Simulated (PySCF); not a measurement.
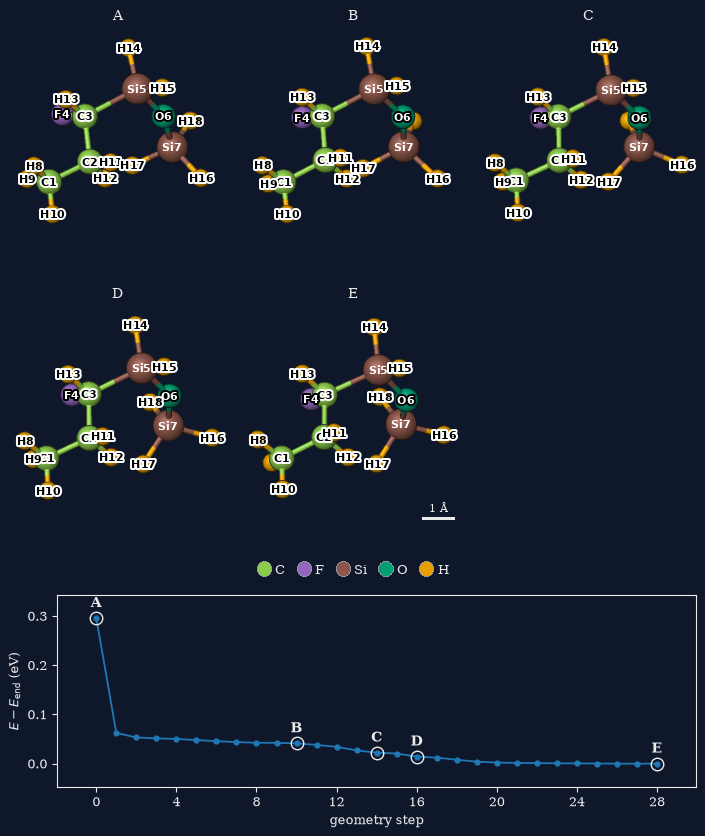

Frames of a relaxation of C3H11FOSi2, marked on the history of the run. Style: ball-and-stick. Shown from a free direction.

The start comes from GFN2-xTB. Its atoms were then displaced at random by about 0.01 Å.

Method: PySCF, PBE0-D3(BJ)/def2-SVP geometry optimisation, gas phase. 

> What happens along the run?

H18 moves most after the best rigid fit: 1.45 Å. By element the largest moves are H 1.45 Å, F 0.53 Å, O 0.37 Å, Si 0.28 Å, C 0.22 Å. Some distances before and after: Si5–O6 1.604 → 1.658 Å, Si7–H16 1.443 → 1.490 Å, Si7–H18 1.450 → 1.492 Å, C3–Si5 1.936 → 1.902 Å. Bond angles that change, for instance: Si5–O6–Si7 158.2° → 139.0°, O6–Si7–H18 105.5° → 110.7°, H14–Si5–H15 115.0° → 110.2°. Among other motions, groups turn about O6–Si7 by about 65°. Over 28 geometry steps the energy falls by 0.296 eV. From step 0 to 10: H18 moves most (0.43 Å), energy −0.255 eV. From step 10 to 14: H atoms move most (0.63 Å), energy −0.019 eV. From step 14 to 16: H18 moves most (0.31 Å), energy −0.008 eV. From step 16 to 28: H18 moves most (0.27 Å), energy −0.014 eV.

Timing: the PBE0-D3(BJ)/def2-SVP geometry optimisation behind this (18 atoms in its input) needed 10 min of wall time on one thread of Arm Neoverse N1, with a peak memory of 0.66 GiB. The host was shared, so the time is rough.
